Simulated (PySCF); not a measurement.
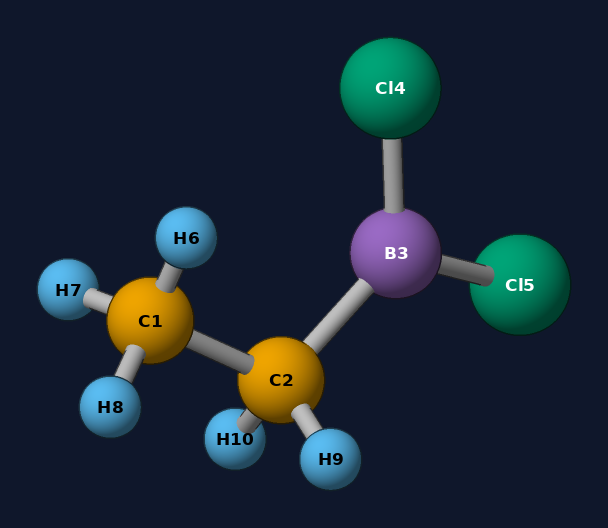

Geometry: a frame of a GFN2-xTB molecular-dynamics simulation, not a minimum. Properties computed with GIAO PBE0/pcSseg-1 NMR shielding, non-relativistic, gas phase (PySCF 2.14.0). Principal shieldings σ11 ≤ σ22 ≤ σ33, span Ω = σ33 − σ11, skew κ = 3(σiso − σ22)/Ω.

Give the shielding tensors of the B atoms.

```json
{"atom": "B3", "σ11": "−10.1", "σ22": "33.4", "σ33": "85.0", "σiso": "36.1", "Ω": "95.1", "κ": "0.08"}
```

Shieldings and span in ppm.

The PBE0/pcSseg-1 NMR shielding run behind this (10 atoms in its input) took 18 s of wall time on one thread (processor not recorded).
